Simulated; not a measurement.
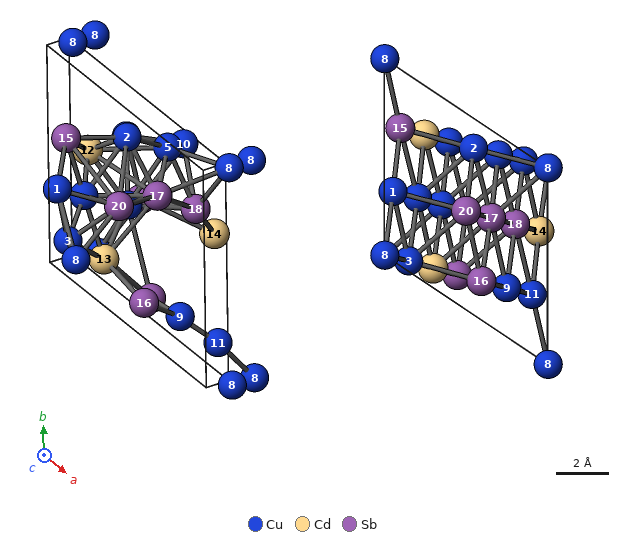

Two geometries of solid Cd3Cu11Sb6 (a generated structure, set up in P1) (coarse preliminary run), drawn at one scale. One is the start of a relaxation, the other its converged end. Style: ball-and-stick. Shown: the cell of the calculation, along the c axis.

Computed with an electronic-structure code, DFT PBE, scalar-relativistic, plane waves, PAW. (plane-wave cutoff 420 eV; k-point mesh 2 × 2 × 2; occupations gaussian; smearing width 0.1 eV; mesh shifted by (0.5, 0.5, 0.5); no spin polarisation; cell and atoms relaxed; force threshold 0.04 eV/Å; at most 50 steps)

### Which geometry has the lower energy?

The left one is the relaxed one. Case: elements placed on the fcc lattice at random. A Cu atom moves most relative to the cell: 1.60 Å along [1 −2 −1]. By element the largest moves are Cu 1.60 Å, Sb 1.06 Å, Cd 1.00 Å. The volume changes by −1.1 %, with a = c 7.927 → 8.267 Å (+4.3 %), b 7.927 → 8.804 Å (+11.1 %), α 106.6° → 109.1°, β 106.6° → 113.7°, γ 115.4° → 117.8°. Among the contacts that change: Cu–Sb 3.000 → 5.576 Å, Cu–Sb 5.196 → 2.877 Å, Cd–Cu 3.017 → 5.090 Å, Cu–Sb 3.013 → 5.021 Å. New bonds form, among them: Cd–Cu (4.19 → 2.77 Å), Cd–Cu (4.21 → 2.69 Å), Cu–Cu (4.22 → 2.57 Å). Bond angles that change, for instance: Cu–Sb–Cd 120.5° → 146.4°, Cu–Sb–Cu 59.7° → 85.6°, Cu–Sb–Cu 90.3° → 114.1°. The space group stays P1 (No. 1). Over 18 accepted moves (22 points after the start) the energy falls by 309 meV per atom. The largest force component goes from 3.2 to 0.016 eV/Å. Pressure: −1.91 GPa at the start and −0.07 GPa at the end. The line search rejected the trial steps at points 13, 20 of the run. The SCF was repeated twice at an unchanged geometry on a basis and grid sized afresh for the cell, which shifted the energy by 1.4 meV per atom at most. Cost: 4.7 min on 4 threads of Intel(R) Xeon(R) 6975P-C (Granite Rapids) (shared host), peak memory 1.9 GiB.

Limits of the set-up: the k-point mesh is coarse for a cell with partly filled bands.
